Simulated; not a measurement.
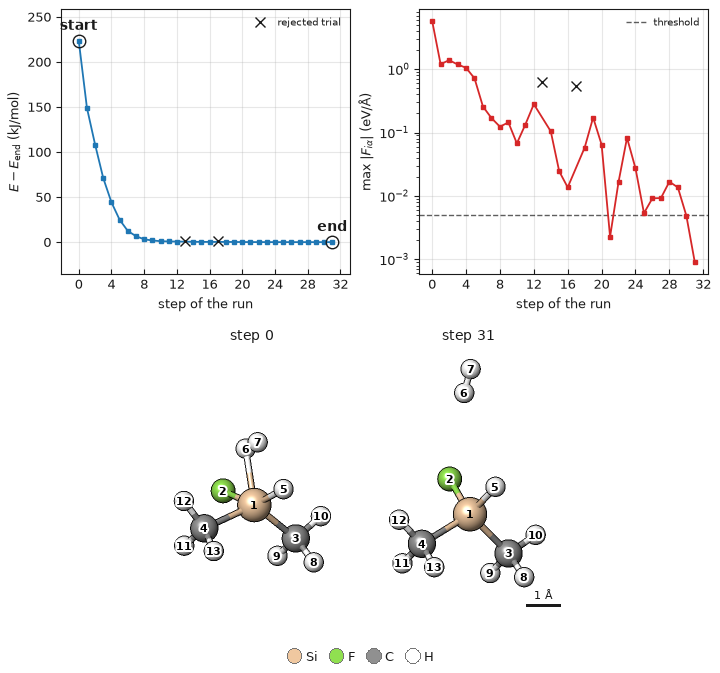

First and last geometry of a relaxation of C2H9FSi (started from a transition state, displaced along its imaginary mode), with the history of the run. The picture is a ball-and-stick view, seen at a tilt.

The calculation used RKS PBE0-D4/def2-TZVP. Settings: force threshold 0.005 eV/Å; at most 200 steps.

> Did the run converge, and what did it change?

It converged. The energy falls by 223.3 kJ/mol in 29 accepted moves (31 points after the start). The largest force component goes from 5.8 to 0.0009 eV/Å. The line search rejected the trial steps at points 13, 17 of the run, counted from 0. The forces were under the threshold at step 21 (counted from 0), but the run went on from there. The largest move after the best rigid fit is that of H7, 2.22 Å. Largest moves by element: H 2.22 Å, F 0.62 Å, C 0.46 Å, Si 0.27 Å. Near-neighbour distances that change, for instance: Si1–H7 1.866 → 4.347 Å, Si1–H6 1.816 → 3.693 Å, Si1–F2 1.766 → 1.610 Å, H6–H7 0.641 → 0.747 Å. Among the angles between lasting bonds that change: F2–Si1–H5 148.6° → 106.4°, F2–Si1–C3 92.8° → 108.1°, C3–Si1–C4 125.2° → 112.8°. The run took 3.5 min on 4 threads of AMD EPYC, with other jobs on the host.

```csv
step,"E − E(0), kJ/mol","largest force component, eV/Å",note
0,0.00,5.7795,
1,-74.37,1.1976,
2,-115.15,1.3848,
3,-152.42,1.1868,
4,-179.19,1.0496,
5,-198.54,0.7167,
6,-210.91,0.2567,
7,-216.69,0.1694,
8,-220.19,0.1238,
9,-221.43,0.1444,
10,-222.26,0.0675,
11,-222.55,0.1335,
12,-222.65,0.2802,
13,-222.34,0.6249,rejected
14,-222.92,0.1045,
16,-223.07,0.0137,
17,-222.47,0.5509,rejected
18,-223.07,0.0578,
19,-223.14,0.1722,
20,-223.21,0.0645,
21,-223.24,0.0023,
22,-223.27,0.0166,
23,-223.27,0.0824,
24,-223.29,0.0273,
25,-223.30,0.0054,
27,-223.31,0.0092,
28,-223.31,0.0168,
29,-223.31,0.0136,
30,-223.31,0.0049,
31,-223.31,0.0009,
```
